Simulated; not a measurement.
## C2H3F3Ge: molecular dynamics (part 2 of 3)

C2H3F3Ge, SMILES C=[CH][Ge]([F])([F])[F]; UKS PBE-d4/6-31G*. The geometry comes from this level: PBE0-D4/def2-TZVP.

Geometry of the input (Å):
```
C  0.2654  -1.5144  0.4153
C  0.3688  -0.2239  0.7059
Ge -0.2781  1.0893  -0.5109
F  -0.9506  0.3549  -1.9061
F  0.9196  2.1746  -1.0765
F  -1.5026  2.0996  0.1312
H  0.6293  -2.2749  1.0993
H  -0.1824  -1.8647  -0.5088
H  0.8190  0.1132  1.6336
```

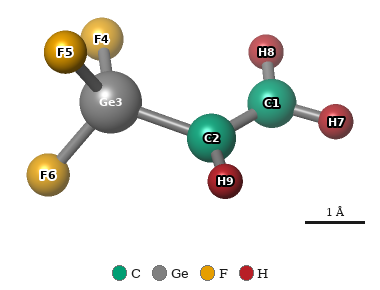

The geometry at step 17 of the log (ball-and-stick view, seen at a tilt; atoms are numbered from 1 in the order of the input).

Trajectory as extended XYZ, continued
```
9
Properties=species:S:1:pos:R:3:forces:R:3 step=3 time_fs=1.5 energy=-66767.33429 temperature=640.3
C     0.2714   -1.5093    0.4115   -0.2383   0.2634  -0.5972
C     0.3501   -0.2150    0.7086    0.1982   0.0748   0.1390
Ge   -0.2734    1.0884   -0.5065    0.0735  -0.1500   0.0852
F    -0.9589    0.3671   -1.9009   -0.2673  -0.4516  -0.6381
F     0.9223    2.1689   -1.0869    0.5972   0.4744  -0.2145
F    -1.5085    2.0887    0.1226   -0.6273   0.5442   0.4051
H     0.6146   -2.2689    1.0617    0.5484  -0.9449   1.0544
H    -0.1262   -1.8772   -0.5155   -0.4245  -0.0960  -0.7414
H     0.8068    0.0995    1.6350    0.1401   0.2858   0.5075
9
Properties=species:S:1:pos:R:3:forces:R:3 step=4 time_fs=2.0 energy=-66767.31903 temperature=623.6
C     0.2733   -1.5076    0.4100   -0.2726   0.3607  -0.7053
C     0.3439   -0.2120    0.7095    0.2864  -0.0963   0.2173
Ge   -0.2718    1.0881   -0.5050    0.0363  -0.0882  -0.0046
F    -0.9617    0.3710   -1.8994   -0.2561  -0.4659  -0.6418
F     0.9234    2.1671   -1.0904    0.5899   0.4655  -0.1976
F    -1.5107    2.0852    0.1198   -0.6333   0.5708   0.4244
H     0.6119   -2.2709    1.0535    0.6058  -0.9982   1.1778
H    -0.1093   -1.8819   -0.5209   -0.4528  -0.0461  -0.7580
H     0.8035    0.0962    1.6378    0.0964   0.2977   0.4878
9
Properties=species:S:1:pos:R:3:forces:R:3 step=5 time_fs=2.5 energy=-66767.31077 temperature=614.4
C     0.2752   -1.5058    0.4083   -0.2769   0.3177  -0.7696
C     0.3378   -0.2089    0.7105    0.3925  -0.2557   0.3331
Ge   -0.2703    1.0878   -0.5035   -0.0029  -0.0215  -0.0979
F    -0.9646    0.3749   -1.8979   -0.2435  -0.4786  -0.6426
F     0.9246    2.1654   -1.0939    0.5800   0.4542  -0.1794
F    -1.5129    2.0818    0.1171   -0.6362   0.5949   0.4420
H     0.6107   -2.2752    1.0480    0.6031  -0.9315   1.1885
H    -0.0935   -1.8867   -0.5282   -0.4504   0.0257  -0.7021
H     0.8004    0.0936    1.6417    0.0343   0.2947   0.4281
9
Properties=species:S:1:pos:R:3:forces:R:3 step=6 time_fs=3.0 energy=-66767.30836 temperature=611.5
C     0.2770   -1.5039    0.4066   -0.2490   0.1412  -0.7871
C     0.3317   -0.2060    0.7115    0.5118  -0.4038   0.4778
Ge   -0.2687    1.0875   -0.5021   -0.0441   0.0492  -0.1941
F    -0.9674    0.3787   -1.8965   -0.2294  -0.4897  -0.6407
F     0.9258    2.1637   -1.0975    0.5677   0.4408  -0.1601
F    -1.5152    2.0784    0.1144   -0.6359   0.6164   0.4578
H     0.6109   -2.2818    1.0454    0.5443  -0.7492   1.0919
H    -0.0788   -1.8914   -0.5371   -0.4234   0.1154  -0.5817
H     0.7974    0.0918    1.6467   -0.0420   0.2797   0.3362
9
Properties=species:S:1:pos:R:3:forces:R:3 step=7 time_fs=3.5 energy=-66767.30796 temperature=610.7
C     0.2788   -1.5020    0.4046   -0.1933  -0.1370  -0.7640
C     0.3258   -0.2031    0.7127    0.6380  -0.5433   0.6395
Ge   -0.2671    1.0872   -0.5006   -0.0872   0.1231  -0.2920
F    -0.9703    0.3824   -1.8952   -0.2138  -0.4994  -0.6362
F     0.9271    2.1621   -1.1011    0.5530   0.4253  -0.1397
F    -1.5176    2.0752    0.1118   -0.6324   0.6353   0.4719
H     0.6125   -2.2902    1.0454    0.4416  -0.4763   0.9095
H    -0.0651   -1.8959   -0.5474   -0.3795   0.2162  -0.4118
H     0.7942    0.0906    1.6524   -0.1266   0.2561   0.2228
9
Properties=species:S:1:pos:R:3:forces:R:3 step=8 time_fs=4.0 energy=-66767.30499 temperature=607.2
C     0.2805   -1.5001    0.4025   -0.1185  -0.4704  -0.7115
C     0.3200   -0.2003    0.7139    0.7642  -0.6775   0.8045
Ge   -0.2655    1.0869   -0.4991   -0.1318   0.1991  -0.3907
F    -0.9733    0.3861   -1.8939   -0.1968  -0.5078  -0.6290
F     0.9285    2.1606   -1.1047    0.5362   0.4080  -0.1183
F    -1.5201    2.0720    0.1093   -0.6256   0.6516   0.4842
H     0.6151   -2.2997    1.0476    0.3122  -0.1504   0.6727
H    -0.0522   -1.8998   -0.5588   -0.3269   0.3200  -0.2119
H     0.7908    0.0900    1.6587   -0.2130   0.2274   0.1001
9
Properties=species:S:1:pos:R:3:forces:R:3 step=9 time_fs=4.5 energy=-66767.29616 temperature=597.4
C     0.2822   -1.4983    0.4003   -0.0345  -0.8099  -0.6413
C     0.3143   -0.1976    0.7154    0.8835  -0.8102   0.9598
Ge   -0.2640    1.0866   -0.4977   -0.1777   0.2759  -0.4889
F    -0.9763    0.3897   -1.8928   -0.1783  -0.5149  -0.6195
F     0.9299    2.1591   -1.1083    0.5173   0.3890  -0.0961
F    -1.5227    2.0689    0.1068   -0.6157   0.6654   0.4947
H     0.6184   -2.3096    1.0514    0.1734   0.1889   0.4136
H    -0.0402   -1.9030   -0.5706   -0.2731   0.4187  -0.0022
H     0.7869    0.0899    1.6653   -0.2949   0.1971  -0.0199
9
Properties=species:S:1:pos:R:3:forces:R:3 step=10 time_fs=5.0 energy=-66767.28071 temperature=580.5
C     0.2839   -1.4967    0.3979    0.0502  -1.1131  -0.5617
C     0.3089   -0.1952    0.7170    0.9901  -0.9441   1.0933
Ge   -0.2624    1.0864   -0.4963   -0.2245   0.3523  -0.5856
F    -0.9792    0.3933   -1.8917   -0.1586  -0.5209  -0.6076
F     0.9314    2.1576   -1.1120    0.4966   0.3685  -0.0732
F    -1.5253    2.0658    0.1044   -0.6027   0.6767   0.5034
H     0.6222   -2.3190    1.0562    0.0395   0.5079   0.1594
H    -0.0288   -1.9052   -0.5824   -0.2240   0.5051   0.1989
H     0.7822    0.0903    1.6718   -0.3668   0.1677  -0.1269
9
Properties=species:S:1:pos:R:3:forces:R:3 step=11 time_fs=5.5 energy=-66767.26038 temperature=558.3
C     0.2856   -1.4953    0.3954    0.1294  -1.3498  -0.4769
C     0.3036   -0.1929    0.7188    1.0794  -1.0810   1.1954
Ge   -0.2609    1.0861   -0.4949   -0.2717   0.4269  -0.6794
F    -0.9822    0.3968   -1.8907   -0.1375  -0.5259  -0.5936
F     0.9329    2.1562   -1.1156    0.4742   0.3467  -0.0496
F    -1.5280    2.0629    0.1021   -0.5865   0.6855   0.5105
H     0.6260   -2.3272    1.0614   -0.0795   0.7825  -0.0706
H    -0.0180   -1.9062   -0.5938   -0.1833   0.5737   0.3764
H     0.7767    0.0912    1.6780   -0.4245   0.1413  -0.2123
9
Properties=species:S:1:pos:R:3:forces:R:3 step=12 time_fs=6.0 energy=-66767.23859 temperature=534.6
C     0.2873   -1.4942    0.3928    0.1994  -1.5017  -0.3876
C     0.2985   -0.1908    0.7209    1.1483  -1.2212   1.2592
Ge   -0.2593    1.0858   -0.4935   -0.3192   0.4986  -0.7692
F    -0.9853    0.4002   -1.8898   -0.1153  -0.5299  -0.5776
F     0.9346    2.1548   -1.1193    0.4504   0.3239  -0.0256
F    -1.5308    2.0600    0.0998   -0.5674   0.6921   0.5159
H     0.6297   -2.3336    1.0664   -0.1777   0.9982  -0.2642
H    -0.0076   -1.9058   -0.6042   -0.1534   0.6206   0.5192
H     0.7702    0.0923    1.6836   -0.4650   0.1194  -0.2702
9
Properties=species:S:1:pos:R:3:forces:R:3 step=14 time_fs=7.0 energy=-66767.20551 temperature=498.4
C     0.2909   -1.4929    0.3875    0.3045  -1.5251  -0.1910
C     0.2891   -0.1874    0.7259    1.2180  -1.5058   1.2555
Ge   -0.2563    1.0854   -0.4908   -0.4130   0.6288  -0.9327
F    -0.9914    0.4069   -1.8881   -0.0676  -0.5356  -0.5402
F     0.9380    2.1522   -1.1266    0.3990   0.2760   0.0235
F    -1.5365    2.0546    0.0954   -0.5208   0.6984   0.5221
H     0.6355   -2.3387    1.0742   -0.3019   1.2291  -0.5201
H     0.0122   -1.9004   -0.6212   -0.1291   0.6423   0.6726
H     0.7537    0.0955    1.6930   -0.4892   0.0919  -0.2898
9
Properties=species:S:1:pos:R:3:forces:R:3 step=15 time_fs=7.5 energy=-66767.19938 temperature=491.7
C     0.2927   -1.4927    0.3847    0.3374  -1.3978  -0.0822
C     0.2847   -0.1862    0.7287    1.2187  -1.6447   1.1862
Ge   -0.2548    1.0852   -0.4895   -0.4589   0.6857  -1.0047
F    -0.9944    0.4101   -1.8874   -0.0423  -0.5374  -0.5191
F     0.9398    2.1510   -1.1302    0.3718   0.2511   0.0483
F    -1.5395    2.0520    0.0933   -0.4934   0.6983   0.5230
H     0.6374   -2.3370    1.0763   -0.3263   1.2416  -0.5777
H     0.0216   -1.8955   -0.6273   -0.1341   0.6165   0.6761
H     0.7437    0.0974    1.6966   -0.4730   0.0866  -0.2499
9
Properties=species:S:1:pos:R:3:forces:R:3 step=16 time_fs=8.0 energy=-66767.20099 temperature=493.5
C     0.2947   -1.4927    0.3820    0.3560  -1.1837   0.0319
C     0.2806   -0.1852    0.7318    1.1986  -1.7763   1.0748
Ge   -0.2533    1.0850   -0.4882   -0.5039   0.7364  -1.0694
F    -0.9975    0.4132   -1.8868   -0.0162  -0.5385  -0.4968
F     0.9416    2.1498   -1.1339    0.3438   0.2259   0.0732
F    -1.5426    2.0495    0.0913   -0.4634   0.6962   0.5227
H     0.6386   -2.3323    1.0771   -0.3256   1.1860  -0.5868
H     0.0307   -1.8890   -0.6318   -0.1493   0.5675   0.6297
H     0.7326    0.0995    1.6997   -0.4400   0.0864  -0.1792
9
Properties=species:S:1:pos:R:3:forces:R:3 step=17 time_fs=8.5 energy=-66767.20874 temperature=501.9
C     0.2967   -1.4931    0.3792    0.3588  -0.8898   0.1473
C     0.2768   -0.1847    0.7351    1.1602  -1.8958   0.9265
Ge   -0.2518    1.0848   -0.4870   -0.5480   0.7806  -1.1266
F    -1.0006    0.4163   -1.8862    0.0106  -0.5390  -0.4733
F     0.9435    2.1486   -1.1375    0.3152   0.2004   0.0982
F    -1.5457    2.0471    0.0893   -0.4309   0.6921   0.5211
H     0.6389   -2.3247    1.0764   -0.2997   1.0634  -0.5466
H     0.0395   -1.8812   -0.6348   -0.1732   0.4976   0.5356
H     0.7204    0.1018    1.7023   -0.3930   0.0904  -0.0824
9
Properties=species:S:1:pos:R:3:forces:R:3 step=18 time_fs=9.0 energy=-66767.21969 temperature=513.8
C     0.2988   -1.4936    0.3765    0.3442  -0.5248   0.2573
C     0.2731   -0.1845    0.7386    1.1076  -1.9976   0.7498
Ge   -0.2504    1.0847   -0.4858   -0.5911   0.8182  -1.1760
F    -1.0036    0.4193   -1.8857    0.0381  -0.5389  -0.4487
F     0.9454    2.1474   -1.1411    0.2860   0.1748   0.1232
F    -1.5489    2.0448    0.0875   -0.3961   0.6861   0.5185
H     0.6385   -2.3146    1.0744   -0.2490   0.8753  -0.4562
H     0.0478   -1.8723   -0.6365   -0.2037   0.4099   0.3987
H     0.7073    0.1044    1.7047   -0.3359   0.0970   0.0335
9
Properties=species:S:1:pos:R:3:forces:R:3 step=19 time_fs=9.5 energy=-66767.23014 temperature=525.2
C     0.3010   -1.4942    0.3738    0.3108  -0.1012   0.3531
C     0.2697   -0.1847    0.7422    1.0456  -2.0760   0.5556
Ge   -0.2489    1.0846   -0.4846   -0.6334   0.8495  -1.2179
F    -1.0067    0.4223   -1.8852    0.0661  -0.5382  -0.4233
F     0.9473    2.1463   -1.1447    0.2564   0.1490   0.1482
F    -1.5521    2.0425    0.0856   -0.3590   0.6782   0.5148
H     0.6376   -2.3024    1.0714   -0.1745   0.6259  -0.3169
H     0.0556   -1.8623   -0.6373   -0.2383   0.3088   0.2271
H     0.6934    0.1072    1.7072   -0.2738   0.1041   0.1592
9
Properties=species:S:1:pos:R:3:forces:R:3 step=20 time_fs=10.0 energy=-66767.23653 temperature=532.2
C     0.3032   -1.4948    0.3712    0.2584   0.3634   0.4253
C     0.2665   -0.1853    0.7460    0.9797  -2.1246   0.3574
Ge   -0.2475    1.0845   -0.4835   -0.6749   0.8747  -1.2524
F    -1.0097    0.4252   -1.8848    0.0945  -0.5370  -0.3972
F     0.9493    2.1451   -1.1483    0.2266   0.1232   0.1732
F    -1.5554    2.0404    0.0839   -0.3197   0.6685   0.5104
H     0.6362   -2.2887    1.0676   -0.0791   0.3232  -0.1330
H     0.0629   -1.8516   -0.6375   -0.2737   0.1999   0.0333
H     0.6788    0.1102    1.7100   -0.2119   0.1088   0.2830
9
Properties=species:S:1:pos:R:3:forces:R:3 step=21 time_fs=10.5 energy=-66767.23646 temperature=532.2
C     0.3054   -1.4953    0.3686    0.1887   0.8438   0.4661
C     0.2635   -0.1864    0.7498    0.9157  -2.1367   0.1702
Ge   -0.2461    1.0845   -0.4824   -0.7158   0.8942  -1.2801
F    -1.0128    0.4280   -1.8844    0.1232  -0.5353  -0.3706
F     0.9513    2.1440   -1.1519    0.1966   0.0974   0.1982
F    -1.5587    2.0383    0.0822   -0.2783   0.6571   0.5052
H     0.6346   -2.2743    1.0635    0.0317  -0.0182   0.0851
H     0.0695   -1.8404   -0.6376   -0.3060   0.0899  -0.1664
H     0.6637    0.1135    1.7136   -0.1559   0.1078   0.3922
9
Properties=species:S:1:pos:R:3:forces:R:3 step=22 time_fs=11.0 energy=-66767.22951 temperature=524.7
C     0.3078   -1.4957    0.3662    0.1068   1.3065   0.4726
C     0.2607   -0.1879    0.7536    0.8584  -2.1065   0.0091
Ge   -0.2447    1.0845   -0.4814   -0.7562   0.9087  -1.3014
F    -1.0158    0.4307   -1.8841    0.1521  -0.5330  -0.3435
F     0.9534    2.1429   -1.1554    0.1666   0.0717   0.2231
F    -1.5620    2.0364    0.0806   -0.2350   0.6440   0.4993
H     0.6331   -2.2598    1.0595    0.1487  -0.3750   0.3190
H     0.0754   -1.8290   -0.6382   -0.3310  -0.0141  -0.3524
H     0.6483    0.1170    1.7181   -0.1105   0.0978   0.4743
9
Properties=species:S:1:pos:R:3:forces:R:3 step=23 time_fs=11.5 energy=-66767.21761 temperature=511.9
C     0.3101   -1.4958    0.3639    0.0217   1.7105   0.4493
C     0.2581   -0.1898    0.7575    0.8112  -2.0289  -0.1130
Ge   -0.2434    1.0845   -0.4804   -0.7964   0.9185  -1.3168
F    -1.0188    0.4334   -1.8838    0.1811  -0.5302  -0.3163
F     0.9554    2.1418   -1.1590    0.1367   0.0462   0.2480
F    -1.5654    2.0345    0.0790   -0.1899   0.6295   0.4929
H     0.6320   -2.2463    1.0564    0.2591  -0.7159   0.5415
H     0.0805   -1.8176   -0.6395   -0.3444  -0.1054  -0.5044
H     0.6326    0.1208    1.7237   -0.0790   0.0758   0.5187
9
Properties=species:S:1:pos:R:3:forces:R:3 step=24 time_fs=12.0 energy=-66767.20454 temperature=497.9
C     0.3124   -1.4956    0.3616   -0.0547   2.0120   0.4095
C     0.2556   -0.1921    0.7613    0.7755  -1.9008  -0.1873
Ge   -0.2421    1.0846   -0.4794   -0.8362   0.9243  -1.3268
F    -1.0218    0.4360   -1.8836    0.2101  -0.5270  -0.2890
F     0.9575    2.1408   -1.1624    0.1069   0.0209   0.2727
F    -1.5688    2.0326    0.0775   -0.1433   0.6135   0.4861
H     0.6315   -2.2345    1.0545    0.3473  -1.0043   0.7195
H     0.0847   -1.8065   -0.6421   -0.3428  -0.1785  -0.6036
H     0.6167    0.1248    1.7306   -0.0627   0.0399   0.5189
9
Properties=species:S:1:pos:R:3:forces:R:3 step=25 time_fs=12.5 energy=-66767.19460 temperature=487.2
C     0.3148   -1.4950    0.3595   -0.1097   2.1724   0.3717
C     0.2533   -0.1948    0.7651    0.7503  -1.7217  -0.2100
Ge   -0.2408    1.0846   -0.4785   -0.8759   0.9264  -1.3320
F    -1.0248    0.4386   -1.8834    0.2389  -0.5234  -0.2617
F     0.9596    2.1397   -1.1659    0.0775  -0.0040   0.2972
F    -1.5722    2.0309    0.0760   -0.0953   0.5963   0.4789
H     0.6318   -2.2251    1.0544    0.3987  -1.2057   0.8197
H     0.0882   -1.7958   -0.6462   -0.3240  -0.2302  -0.6373
H     0.6006    0.1288    1.7387   -0.0604  -0.0102   0.4735
9
Properties=species:S:1:pos:R:3:forces:R:3 step=26 time_fs=13.0 energy=-66767.19069 temperature=483.0
C     0.3171   -1.4939    0.3574   -0.1332   2.1678   0.3539
C     0.2511   -0.1978    0.7689    0.7327  -1.4941  -0.1836
Ge   -0.2395    1.0847   -0.4777   -0.9153   0.9252  -1.3326
F    -1.0277    0.4411   -1.8832    0.2674  -0.5194  -0.2345
F     0.9617    2.1386   -1.1693    0.0484  -0.0284   0.3215
F    -1.5756    2.0292    0.0747   -0.0463   0.5781   0.4713
H     0.6330   -2.2186    1.0562    0.4031  -1.2961   0.8182
H     0.0908   -1.7856   -0.6517   -0.2879  -0.2599  -0.6006
H     0.5844    0.1329    1.7479   -0.0690  -0.0732   0.3864
9
Properties=species:S:1:pos:R:3:forces:R:3 step=27 time_fs=13.5 energy=-66767.19295 temperature=485.5
C     0.3193   -1.4924    0.3553   -0.1213   1.9955   0.3670
C     0.2490   -0.2012    0.7726    0.7185  -1.2238  -0.1155
Ge   -0.2383    1.0849   -0.4768   -0.9545   0.9210  -1.3292
F    -1.0306    0.4435   -1.8831    0.2957  -0.5151  -0.2075
F     0.9638    2.1375   -1.1727    0.0198  -0.0522   0.3454
F    -1.5790    2.0276    0.0733    0.0037   0.5590   0.4635
H     0.6353   -2.2151    1.0600    0.3579  -1.2689   0.7077
H     0.0928   -1.7761   -0.6587   -0.2360  -0.2694  -0.4978
H     0.5680    0.1367    1.7581   -0.0838  -0.1461   0.2665
9
Properties=species:S:1:pos:R:3:forces:R:3 step=28 time_fs=14.0 energy=-66767.19854 temperature=491.5
C     0.3216   -1.4905    0.3534   -0.0770   1.6759   0.4104
C     0.2472   -0.2048    0.7763    0.7029  -0.9192  -0.0169
Ge   -0.2371    1.0851   -0.4761   -0.9933   0.9141  -1.3222
F    -1.0335    0.4458   -1.8830    0.3237  -0.5106  -0.1807
F     0.9659    2.1364   -1.1760   -0.0083  -0.0755   0.3688
F    -1.5825    2.0261    0.0721    0.0543   0.5392   0.4554
H     0.6383   -2.2147    1.0654    0.2696  -1.1370   0.5008
H     0.0942   -1.7672   -0.6669   -0.1719  -0.2624  -0.3413
H     0.5514    0.1403    1.7689   -0.1000  -0.2245   0.1259
9
Properties=species:S:1:pos:R:3:forces:R:3 step=29 time_fs=14.5 energy=-66767.20298 temperature=496.2
C     0.3238   -1.4883    0.3515   -0.0092   1.2458   0.4739
C     0.2454   -0.2086    0.7800    0.6820  -0.5907   0.0990
Ge   -0.2359    1.0853   -0.4753   -1.0318   0.9048  -1.3119
F    -1.0363    0.4481   -1.8829    0.3513  -0.5058  -0.1542
F     0.9680    2.1353   -1.1793   -0.0357  -0.0980   0.3917
F    -1.5859    2.0247    0.0709    0.1052   0.5188   0.4472
H     0.6421   -2.2171    1.0721    0.1511  -0.9277   0.2257
H     0.0952   -1.7590   -0.6759   -0.0999  -0.2437  -0.1490
H     0.5346    0.1432    1.7800   -0.1130  -0.3035  -0.0223
```

Run time: a run of the calculation behind this (9 atoms in its input) took 74 s (wall time) on 4 threads of Intel Xeon Platinum 8488C. Launch command: `dft run in.yaml --threads 4 --pin off --events-out ev --progress --plain --max-ram 10444MiB`. The host was shared, so the time is rough. The program was a development build.
